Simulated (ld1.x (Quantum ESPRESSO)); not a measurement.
## Pseudopotential generation, with input and output: Zr

System: zirconium (Zr, Z = 40), core [Ar] 3d10 4s2, reference valence 4p6 4d2 5s1 5p0 (an ion of charge +1), valence charge 10.
Method: PAW potential, PBE, scalar-relativistic, made with ld1.x (Quantum ESPRESSO) 7.5.

**The input**
```
 &input
   title='Zr', zed=40., rel=1, dft='PBE', iswitch=3,
   config='[Kr] 4d2 5s1 5p0',
   nld=3, rlderiv=2.65, eminld=-5.0, emaxld=5.0, deld=0.02
 /
 &inputp
   pseudotype=3, lpaw=.true., tm=.true., lloc=-1, rcloc=1.80,
   nlcc=.false.,
   which_augfun='BESSEL', rmatch_augfun=1.45,
   file_pseudopw='Zr.UPF', file_wfcaegen='ae.wfc', file_wfcncgen='nc.wfc', file_beta='beta', file_chi='chi', file_wfcusgen='us.wfc'
 /
6
5S  1  0   1.00   0.00  2.10  2.45  0.0
5S  1  0   0.00   3.40  2.10  2.45  0.0
4P  2  1   6.00   0.00  1.85  2.30  0.0
5P  3  1   0.00   0.00  1.85  2.30  0.0
4D  3  2   2.00   0.00  1.60  2.05  0.0
4D  3  2   0.00  -0.35  1.60  2.05  0.0
 &test
   configts(1)='4p6 4d2 5s1 5p0'
 /
```

Hardware: 1 CPU thread, shared host.

Command:
```bash
ld1.x < Zr.in > Zr.out
```

**The program's output**
```
     Program LD1 v.7.5
     --------------------------- All-electron run ----------------------------

     Zr
     scalar relativistic calculation

     atomic number is 40.00
     dft =PBE   lsd =0 sic =0 latt =0  beta=0.20 tr2=1.0E-14
     Exchange-correlation= PBE
                           (   1   4   3   4   0   0   0)
     mesh =1225 r(mesh) = 100.59681 a.u. xmin = -7.00 dx = 0.01250
     1 Ry =  13.60569312 eV, c = 137.03599908

     n l     nl                  e(Ry)          e(Ha)          e(eV)
     1 0     1S 1( 2.00)     -1310.6194      -655.3097    -17831.8848
     2 0     2S 1( 2.00)      -182.0212       -91.0106     -2476.5240
     2 1     2P 1( 6.00)      -162.3687       -81.1844     -2209.1390
     3 0     3S 1( 2.00)       -30.2413       -15.1207      -411.4544
     3 1     3P 1( 6.00)       -23.8386       -11.9193      -324.3409
     4 0     4S 1( 2.00)        -4.4966        -2.2483       -61.1791
     4 1     4P 1( 6.00)        -2.8768        -1.4384       -39.1410
     3 2     3D 1(10.00)       -13.3316        -6.6658      -181.3863
     4 2     4D 1( 2.00)        -0.7337        -0.3668        -9.9822
     5 0     5S 1( 1.00)        -0.7309        -0.3654        -9.9443
     5 1     5P 1( 0.00)        -0.4602        -0.2301        -6.2615

     final scf error:  8.8E-15 reached in  23 iterations

     Etot =   -7196.542213 Ry,   -3598.271106 Ha,  -97913.944892 eV

     Ekin =    7399.671122 Ry,    3699.835561 Ha,  100677.654493 eV
     Encl =  -17309.385396 Ry,   -8654.692698 Ha, -235506.185849 eV
     Eh   =    2940.646499 Ry,    1470.323250 Ha,   40009.533852 eV
     Exc  =    -227.474437 Ry,    -113.737219 Ha,   -3094.947389 eV

     normalization and overlap integrals

     s(1S/1S) =  1.000000  <r> =   0.0371  <r2> =    0.0019  r(max) =   0.0241
     s(2S/2S) =  1.000000  <r> =   0.1626  <r2> =    0.0312  r(max) =   0.1368
     s(2P/2P) =  1.000000  <r> =   0.1417  <r2> =    0.0245  r(max) =   0.1093
     s(3S/3S) =  1.000000  <r> =   0.4584  <r2> =    0.2410  r(max) =   0.4060
     s(3P/3P) =  1.000000  <r> =   0.4621  <r2> =    0.2489  r(max) =   0.4010
     s(4S/4S) =  1.000000  <r> =   1.2131  <r2> =    1.6691  r(max) =   1.0764
     s(4P/4P) =  1.000000  <r> =   1.3677  <r2> =    2.1464  r(max) =   1.1748
     s(3D/3D) =  1.000000  <r> =   0.4525  <r2> =    0.2477  r(max) =   0.3495
     s(4D/4D) =  1.000000  <r> =   2.1365  <r2> =    5.5499  r(max) =   1.5859
     s(5S/5S) =  1.000000  <r> =   3.4278  <r2> =   13.2670  r(max) =   3.0000
     s(5P/5P) =  1.000000  <r> =   4.2925  <r2> =   20.8610  r(max) =   3.7103

     ------------------------ End of All-electron run ------------------------

     --------------------- Generating PAW atomic setup --------------------

      Generating local potential from pseudized AE potential:
      Matching radius rcloc =   1.8000

      Local pseudo, rcloc= 1.797 Estimated cut-off energy=     7.51 Ry

      Computing core charge for PAW:

       r > 0.85 : true rho core
       r < 0.85 : rho core = a sin(br)/r    a=  14.73  b=   3.06

      Integrated core pseudo-charge :   6.71
      Wfc-us  5S rcutus= 2.426  Estimated cut-off energy=    20.18 Ry
      Wfc-us  5S rcutus= 2.426  Estimated cut-off energy=    12.79 Ry
      Wfc-us  4P rcutus= 2.307  Estimated cut-off energy=    16.15 Ry
      Wfc-us  5P rcutus= 2.307  Estimated cut-off energy=    30.35 Ry
      Wfc-us  4D rcutus= 2.036  Estimated cut-off energy=    27.38 Ry
      Wfc-us  4D rcutus= 2.036  Estimated cut-off energy=    28.57 Ry

     Required augmentation: BESSEL   radius:    1.450000
     Suggested rho cutoff for augmentation:  47.03 Ry

     Estimated PAW energy = -276.102513 Ryd

     The PAW screened D coefficients
     4.11338     0.17590     0.00000     0.00000     0.00000     0.00000
     0.17590     0.72199     0.00000     0.00000     0.00000     0.00000
     0.00000     0.00000    -0.47237     0.98119     0.00000     0.00000
     0.00000     0.00000     0.98119     0.57234     0.00000     0.00000
     0.00000     0.00000     0.00000     0.00000    -0.07874    -0.05495
     0.00000     0.00000     0.00000     0.00000    -0.05495    -0.03681

     The PAW descreened D coefficients (US)
    -1.76512     0.58259     0.00000     0.00000     0.00000     0.00000
     0.58259     0.75886     0.00000     0.00000     0.00000     0.00000
     0.00000     0.00000     2.98440    -0.98005     0.00000     0.00000
     0.00000     0.00000    -0.98005    -1.94934     0.00000     0.00000
     0.00000     0.00000     0.00000     0.00000     0.59199     0.46540
     0.00000     0.00000     0.00000     0.00000     0.46540     0.36470

     ------------------- End of pseudopotential generation -------------------

     --------------------------- All-electron run ----------------------------

     Zr
     scalar relativistic calculation

     atomic number is 40.00
     dft = SLA  PW   PBX  PBC   lsd =0 sic =0 latt =0  beta=0.20 tr2=1.0E-14
     Exchange-correlation=  SLA  PW   PBX  PBC
                           (   1   4   3   4   0   0   0)
     mesh =1225 r(mesh) = 100.59681 a.u. xmin = -7.00 dx = 0.01250
     1 Ry =  13.60569312 eV, c = 137.03599908

     n l     nl                  e(Ry)          e(Ha)          e(eV)
     1 0     1S 1( 2.00)     -1310.6194      -655.3097    -17831.8848
     2 0     2S 1( 2.00)      -182.0212       -91.0106     -2476.5240
     2 1     2P 1( 6.00)      -162.3687       -81.1844     -2209.1390
     3 0     3S 1( 2.00)       -30.2413       -15.1207      -411.4544
     3 1     3P 1( 6.00)       -23.8386       -11.9193      -324.3409
     4 0     4S 1( 2.00)        -4.4966        -2.2483       -61.1791
     4 1     4P 1( 6.00)        -2.8768        -1.4384       -39.1410
     3 2     3D 1(10.00)       -13.3316        -6.6658      -181.3863
     4 2     4D 1( 2.00)        -0.7337        -0.3668        -9.9822
     5 0     5S 1( 1.00)        -0.7309        -0.3654        -9.9443
     5 1     5P 1( 0.00)        -0.4602        -0.2301        -6.2615

     final scf error:  8.8E-15 reached in  23 iterations

     Etot =   -7196.542213 Ry,   -3598.271106 Ha,  -97913.944892 eV

     Ekin =    7399.671122 Ry,    3699.835561 Ha,  100677.654493 eV
     Encl =  -17309.385396 Ry,   -8654.692698 Ha, -235506.185849 eV
     Eh   =    2940.646499 Ry,    1470.323250 Ha,   40009.533852 eV
     Exc  =    -227.474437 Ry,    -113.737219 Ha,   -3094.947389 eV

     normalization and overlap integrals

     s(1S/1S) =  1.000000  <r> =   0.0371  <r2> =    0.0019  r(max) =   0.0241
     s(2S/2S) =  1.000000  <r> =   0.1626  <r2> =    0.0312  r(max) =   0.1368
     s(2P/2P) =  1.000000  <r> =   0.1417  <r2> =    0.0245  r(max) =   0.1093
     s(3S/3S) =  1.000000  <r> =   0.4584  <r2> =    0.2410  r(max) =   0.4060
     s(3P/3P) =  1.000000  <r> =   0.4621  <r2> =    0.2489  r(max) =   0.4010
     s(4S/4S) =  1.000000  <r> =   1.2131  <r2> =    1.6691  r(max) =   1.0764
     s(4P/4P) =  1.000000  <r> =   1.3677  <r2> =    2.1464  r(max) =   1.1748
     s(3D/3D) =  1.000000  <r> =   0.4525  <r2> =    0.2477  r(max) =   0.3495
     s(4D/4D) =  1.000000  <r> =   2.1365  <r2> =    5.5499  r(max) =   1.5859
     s(5S/5S) =  1.000000  <r> =   3.4278  <r2> =   13.2670  r(max) =   3.0000
     s(5P/5P) =  1.000000  <r> =   4.2925  <r2> =   20.8610  r(max) =   3.7103

     ------------------------ End of All-electron run ------------------------

     Computing logarithmic derivative in   2.66416

       Warning: n=1, l=0 expected 0 nodes, found 1
       Setting wfc to zero for this iteration
       (This warning will only be printed once per wavefunction)

       Zero norm: self consistency problem; state:  3 (l=  0, j=0.0)

       Warning: n=2, l=1 expected 0 nodes, found 1
       Setting wfc to zero for this iteration
       (This warning will only be printed once per wavefunction)

       Zero norm: self consistency problem; state:  1 (l=  1, j=0.0)
       Zero norm: self consistency problem; state:  3 (l=  0, j=0.0)
       Zero norm: self consistency problem; state:  3 (l=  0, j=0.0)
       Zero norm: self consistency problem; state:  3 (l=  0, j=0.0)
       Zero norm: self consistency problem; state:  3 (l=  0, j=0.0)
       Zero norm: self consistency problem; state:  3 (l=  0, j=0.0)
       Zero norm: self consistency problem; state:  1 (l=  1, j=0.0)

       Warning: n=3, l=2 expected 0 nodes, found 1
       Setting wfc to zero for this iteration
       (This warning will only be printed once per wavefunction)

       Zero norm: self consistency problem; state:  3 (l=  0, j=0.0)
       Zero norm: self consistency problem; state:  3 (l=  0, j=0.0)
       Zero norm: self consistency problem; state:  3 (l=  0, j=0.0)
       Zero norm: self consistency problem; state:  3 (l=  0, j=0.0)
       Zero norm: self consistency problem; state:  1 (l=  1, j=0.0)
       Zero norm: self consistency problem; state:  3 (l=  0, j=0.0)
       Zero norm: self consistency problem; state:  3 (l=  0, j=0.0)
       Zero norm: self consistency problem; state:  3 (l=  0, j=0.0)
       Zero norm: self consistency problem; state:  3 (l=  0, j=0.0)
       Zero norm: self consistency problem; state:  2 (l=  2, j=0.0)
       Zero norm: self consistency problem; state:  3 (l=  0, j=0.0)
       Zero norm: self consistency problem; state:  2 (l=  2, j=0.0)
       Zero norm: self consistency problem; state:  3 (l=  0, j=0.0)
       Zero norm: self consistency problem; state:  2 (l=  2, j=0.0)
       Zero norm: self consistency problem; state:  3 (l=  0, j=0.0)
       Zero norm: self consistency problem; state:  1 (l=  1, j=0.0)
       Zero norm: self consistency problem; state:  2 (l=  2, j=0.0)
       Zero norm: self consistency problem; state:  3 (l=  0, j=0.0)
       Zero norm: self consistency problem; state:  1 (l=  1, j=0.0)
       Zero norm: self consistency problem; state:  3 (l=  0, j=0.0)
       Zero norm: self consistency problem; state:  1 (l=  1, j=0.0)
       Zero norm: self consistency problem; state:  3 (l=  0, j=0.0)
       Zero norm: self consistency problem; state:  1 (l=  1, j=0.0)
       Zero norm: self consistency problem; state:  2 (l=  2, j=0.0)
       Zero norm: self consistency problem; state:  3 (l=  0, j=0.0)
       Zero norm: self consistency problem; state:  1 (l=  1, j=0.0)
       Zero norm: self consistency problem; state:  2 (l=  2, j=0.0)

 %%%%%%%%%%%%%%%%%%%%%%%%%%%%%%%%%%%%%%%%%%%%%%%%%%%%%%%%%%%%%%%%%%%%%%%%%%%%%%
     Error in routine new_paw_hamiltonian (1):
     negative rho
 %%%%%%%%%%%%%%%%%%%%%%%%%%%%%%%%%%%%%%%%%%%%%%%%%%%%%%%%%%%%%%%%%%%%%%%%%%%%%%

     stopping ...
```

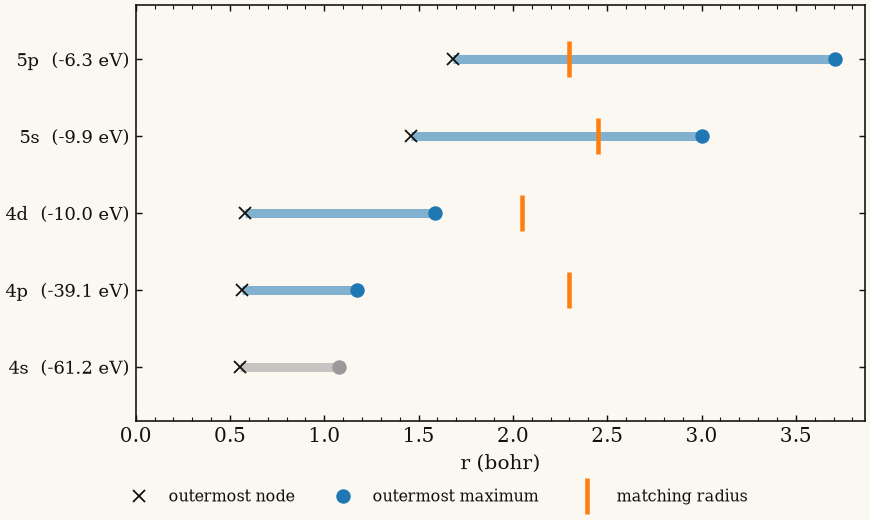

*Outer shells of the all-electron reference atom: each bar runs from the outermost node (or the nucleus) to the outermost maximum of u(r); the tick is the radius chosen for the pseudo-wave. Shells without a tick have no pseudo-wave of their own. Levels, nodes and maxima are from ld1.x, scalar-relativistic.*

- Radii against the shells: 4p: 2.30 bohr, outside the maximum; 4d: 2.05 bohr, outside the maximum; 5s: 2.45 bohr, between node and maximum; 5p: 2.30 bohr, between node and maximum.

**What the run reported**

| quantity | value |
| --- | --- |
| outcome | ended with an error |
| wall time | 1.7 s |

**What went wrong**

The generator stopped with the message “new_paw_hamiltonian: negative rho”. In words: the spherical valence density built from the smooth waves and the augmentation charge turned negative at some radius.
